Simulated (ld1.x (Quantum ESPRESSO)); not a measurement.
# A TM potential for platinum, from input to tests

Task: generate the file, and judge it by its errors in other configurations, its logarithmic derivatives, its ghosts and its cutoff.

Method: ld1.x (Quantum ESPRESSO) 7.5, LDA (PW92), scalar-relativistic.

**1. Settings**

Typed settings, in words:

```
element                 : platinum (Pt, Z = 78)
type                    : norm-conserving Troullier–Martins (Kleinman–Bylander form)
frozen core             : [Kr] 4d10 4f14
valence charge          : 18
reference configuration : 5s2 5p6 5d8 6s0 6p0 (charge +2)
partial waves           : 5p (bound): rc 1.15 bohr; 5d (bound): rc 1.30 bohr; 5s (bound): rc 1.75 bohr
local potential         : the s channel
core correction         : not asked for
```

An earlier all-electron run gives the scale for the radii.

All-electron outer shells of the reference configuration (LDA (PW92), scalar-relativistic, ld1.x):

```json
{"shell": "5s", "level (eV)": "-123.20", "outermost node (bohr)": "0.49", "outermost maximum (bohr)": "0.87"}
{"shell": "4f", "level (eV)": "-91.60", "outermost node (bohr)": "–", "outermost maximum (bohr)": "0.38"}
{"shell": "5p", "level (eV)": "-77.16", "outermost node (bohr)": "0.53", "outermost maximum (bohr)": "0.98"}
{"shell": "5d", "level (eV)": "-26.17", "outermost node (bohr)": "0.57", "outermost maximum (bohr)": "1.24"}
{"shell": "6s", "level (eV)": "-22.53", "outermost node (bohr)": "1.13", "outermost maximum (bohr)": "2.18"}
{"shell": "6p", "level (eV)": "-14.55", "outermost node (bohr)": "1.33", "outermost maximum (bohr)": "2.73"}
{"shell": "5f", "level (eV)": "-4.06", "outermost node (bohr)": "0.72", "outermost maximum (bohr)": "5.51"}
```

**2. Generating the potential**

File Pt.in:

```
 &input
   title='Pt', zed=78., rel=1, dft='PW', iswitch=3,
   config='[Xe] 4f14 5d8 6s0 6p0',
   nld=3, rlderiv=1.90, eminld=-11.0, emaxld=5.0, deld=0.04
 /
 &inputp
   pseudotype=2, tm=.true., lloc=0,
   nlcc=.false.,
   file_pseudopw='Pt.UPF', file_wfcaegen='ae.wfc', file_wfcncgen='nc.wfc', file_beta='beta', file_chi='chi'
 /
3
5P  2  1   6.00   0.00  1.15  1.15  0.0
5D  3  2   8.00   0.00  1.30  1.30  0.0
5S  1  0   2.00   0.00  1.75  1.75  0.0
 &test
   configts(1)='5s2 5p6 5d8 6s0 6p0'
 /
```

Run with:

```console
$ ld1.x < Pt.in > Pt.out
```

The output, Pt.out (without the banner and most projector matrices):

```text
     Program LD1 v.7.5
     --------------------------- All-electron run ----------------------------

     Pt
     scalar relativistic calculation

     atomic number is 78.00
     dft =PW   lsd =0 sic =0 latt =0  beta=0.20 tr2=1.0E-14
     Exchange-correlation= PW
                           (   1   4   0   0   0   0   0)
     mesh =1277 r(mesh) =  98.81913 a.u. xmin = -7.00 dx = 0.01250
     1 Ry =  13.60569312 eV, c = 137.03599908

     n l     nl                  e(Ry)          e(Ha)          e(eV)
     1 0     1S 1( 2.00)     -5762.0580     -2881.0290    -78396.7929
     2 0     2S 1( 2.00)     -1013.6120      -506.8060    -13790.8940
     2 1     2P 1( 6.00)      -878.9086      -439.4543    -11958.1604
     3 0     3S 1( 2.00)      -239.2508      -119.6254     -3255.1729
     3 1     3P 1( 6.00)      -200.0334      -100.0167     -2721.5937
     4 0     4S 1( 2.00)       -52.5810       -26.2905      -715.4008
     4 1     4P 1( 6.00)       -39.7170       -19.8585      -540.3770
     3 2     3D 1(10.00)      -157.4572       -78.7286     -2142.3148
     5 0     5S 1( 2.00)        -9.0553        -4.5277      -123.2038
     5 1     5P 1( 6.00)        -5.6711        -2.8356       -77.1595
     4 2     4D 1(10.00)       -24.0988       -12.0494      -327.8809
     4 3     4F 1(14.00)        -6.7322        -3.3661       -91.5967
     5 2     5D 1( 8.00)        -1.9238        -0.9619       -26.1748
     6 0     6S 1( 0.00)        -1.6560        -0.8280       -22.5316
     6 1     6P 1( 0.00)        -1.0693        -0.5346       -14.5482

     final scf error:  8.4E-15 reached in  34 iterations

     Etot =  -36804.282165 Ry,  -18402.141082 Ha, -500747.768743 eV

     Ekin =   41047.240581 Ry,   20523.620290 Ha,  558476.158889 eV
     Encl =  -91369.838322 Ry,  -45684.919161 Ha,-1243149.980904 eV
     Eh   =   14204.873485 Ry,    7102.436742 Ha,  193267.149487 eV
     Exc  =    -686.557909 Ry,    -343.278954 Ha,   -9341.096215 eV

     normalization and overlap integrals

     s(1S/1S) =  1.000000  <r> =   0.0172  <r2> =    0.0004  r(max) =   0.0106
     s(2S/2S) =  1.000000  <r> =   0.0724  <r2> =    0.0062  r(max) =   0.0612
     s(2P/2P) =  1.000000  <r> =   0.0652  <r2> =    0.0052  r(max) =   0.0507
     s(3S/3S) =  1.000000  <r> =   0.1872  <r2> =    0.0401  r(max) =   0.1726
     s(3P/3P) =  1.000000  <r> =   0.1883  <r2> =    0.0411  r(max) =   0.1726
     s(4S/4S) =  1.000000  <r> =   0.4153  <r2> =    0.1947  r(max) =   0.3890
     s(4P/4P) =  1.000000  <r> =   0.4422  <r2> =    0.2223  r(max) =   0.4089
     s(3D/3D) =  1.000000  <r> =   0.1705  <r2> =    0.0340  r(max) =   0.1396
     s(5S/5S) =  1.000000  <r> =   0.9501  <r2> =    1.0133  r(max) =   0.8657
     s(5P/5P) =  1.000000  <r> =   1.0988  <r2> =    1.3660  r(max) =   0.9810
     s(4D/4D) =  1.000000  <r> =   0.4685  <r2> =    0.2538  r(max) =   0.4193
     s(4F/4F) =  1.000000  <r> =   0.5160  <r2> =    0.3244  r(max) =   0.3842
     s(5D/5D) =  1.000000  <r> =   1.5581  <r2> =    2.8420  r(max) =   1.2439
     s(6S/6S) =  1.000000  <r> =   2.4708  <r2> =    6.8397  r(max) =   2.1832
     s(6P/6P) =  1.000000  <r> =   3.1127  <r2> =   10.8848  r(max) =   2.7341

     ------------------------ End of All-electron run ------------------------

     --------------------- Generating NC pseudopotential ---------------------

      Generating local pot.: lloc=0, matching radius rcloc =   1.7500

      Wfc   5P  rcut= 1.154  Using Troullier-Martins method

      Wfc   5D  rcut= 1.308  Using Troullier-Martins method

     ------------------- End of pseudopotential generation -------------------

     [... the all-electron block is printed once more ...]


     Computing logarithmic derivative in   1.89091

       Warning: n=2, l=0 expected 1 nodes, found 2
       Setting wfc to zero for this iteration
       (This warning will only be printed once per wavefunction)

     Computing logarithmic derivative in   1.89091
     Computing the partial wave expansion
       no projector for channel:   0
     R is outside the sphere for l=    1 j= 0.00
     R is outside the sphere for l=    2 j= 0.00

     ---------------------- Testing the pseudopotential ----------------------

     Pt
     scalar relativistic calculation

     atomic number is 78.00   valence charge is 18.00
     dft =PW   lsd =0 sic =0 latt =0  beta=0.20 tr2=1.0E-14
     mesh =1277 r(mesh) =  98.81913 xmin = -7.00 dx = 0.01250

     n l     nl             e AE (Ry)        e PS (Ry)    De AE-PS (Ry)
     1 0     5S   1( 2.00)       -9.05531       -9.05531       -0.00000
     2 1     5P   1( 6.00)       -5.67112       -5.67120        0.00008
     3 2     5D   1( 8.00)       -1.92381       -1.92379       -0.00002
     2 0     6S   1( 0.00)       -1.65605       -2.15286        0.49681  !
     3 1     6P   1( 0.00)       -1.06928       -1.05729       -0.01199  !

     eps = 4.7E-15  iter = 27

     Etot =  -36804.282165 Ry,  -18402.141082 Ha, -500747.768743 eV
     Etotps =  -238.351314 Ry,    -119.175657 Ha,   -3242.934835 eV

     Ekin =      73.331022 Ry,      36.665511 Ha,     997.719388 eV
     Encl =    -471.617771 Ry,    -235.808886 Ha,   -6416.686669 eV
     Ehrt =     177.494601 Ry,      88.747300 Ha,    2414.937071 eV
     Ecxc =     -21.323889 Ry,     -10.661944 Ha,    -290.126287 eV
     Epseu=       3.764723 Ry,       1.882361 Ha,      51.221661 eV

     ---------------------- End of pseudopotential test ----------------------
```

Run time: 2.4 s. Hardware: 1 thread, shared host. (Generation and the later configuration tests together.)

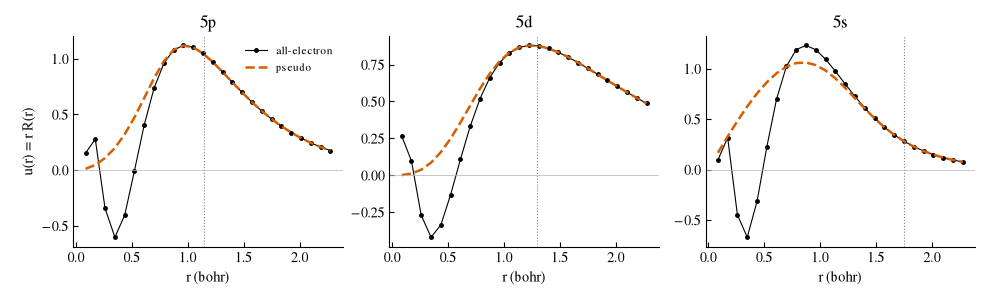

Bound waves of the atom and their pseudo partners (5p, 5d, 5s), with the matching radii dotted. The curves join 26 sampled radii, too few to resolve the innermost nodes.

[end of part 1 of 2]
